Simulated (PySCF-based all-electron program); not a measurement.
```xyz
5
charge 0, multiplicity 1
Ca    0.0000    0.0000    0.0000
F     0.0000    0.0000    2.0000
N     1.1250    0.0000   -1.9486
C     1.7182    0.0000   -2.9802
O     2.3182    0.0000   -4.0194
```

Geometry: a fixed input geometry, not necessarily a minimum.

Work out the structure from the coordinates.

It has 5 atoms: 1 carbon, 1 calcium, 1 fluorine, 1 nitrogen and 1 oxygen (CCaFNO). All atoms lie on one plane. Coordination: 1 Ca bent; 1 N linear; 1 C linear.

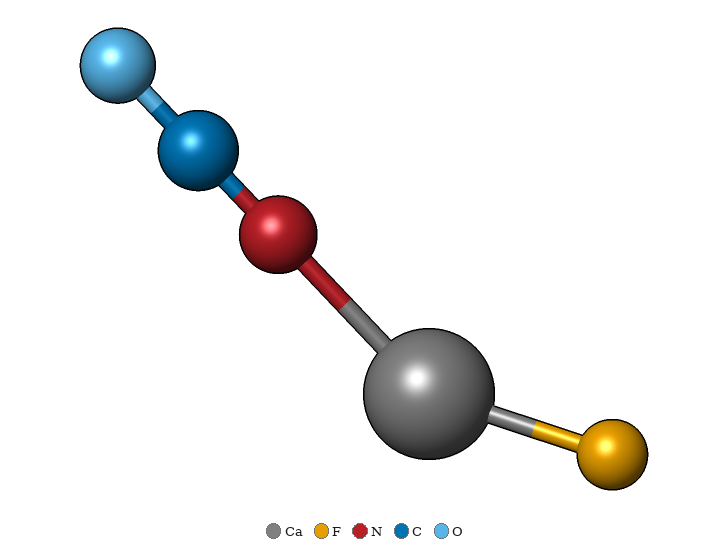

Simulated data, not a measurement (program: PySCF-based all-electron program).
